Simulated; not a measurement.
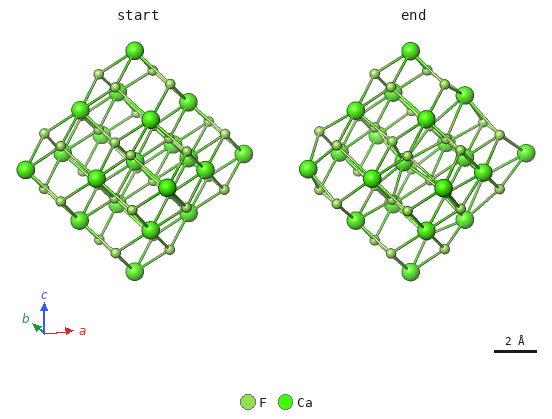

The structure of a defect cell of composition F$_{64}$Ca$_{33}$ (cell charge −1) before (left) and after (right) a relaxation, at one scale.

Style: ball-and-stick. Shown: the atoms within 5.8 Å of the atom that moves most (axes of the cell of the calculation (origin shifted)), slightly off an axis.

Method: DFT, PBEsol, PAW, plane waves. Set-up: plane-wave cutoff 420 eV; k-point mesh 1 × 1 × 1; mesh shifted by (0.25, 0.25, 0.25); collinear spin; atoms relaxed in a fixed cell; force threshold 0.03 eV/Å; at most 80 steps.

**Describe what moved and what it gained.**

Over 6 geometry steps the energy falls by 1.923 eV per cell of the calculation. Largest force component: 2.4 eV/Å at the start, 0.02 eV/Å at the end. The largest move is that of a Ca atom, 0.38 Å along −a. By element the largest moves are Ca 0.38 Å, F 0.15 Å. The lattice vectors keep their values. Some distances before and after: Ca–Ca 2.663 → 3.051 Å, Ca–Ca 2.686 → 3.052 Å, Ca–Ca 2.733 → 3.047 Å, Ca–F 2.313 → 2.547 Å. Among the angles between lasting bonds that change: Ca–F–Ca 107.2° → 118.7°, Ca–F–Ca 108.2° → 118.7°, Ca–F–Ca 109.2° → 118.7°.

Limits of the set-up: the cell is charged, on a uniform background, and energies carry no finite-size correction.

The PBEsol relaxation behind this (97 atoms in its input) took 20 s (wall time) on one NVIDIA GB300 GPU, with 8 threads of Arm Neoverse V2. The command was `dft run in.yaml --threads 8 --pin off --max-ram 118750MiB --runs-dir r --events-out ev --progress --plain --backend cuda --devices 0,`. The host was shared with other jobs. The program was a development build.
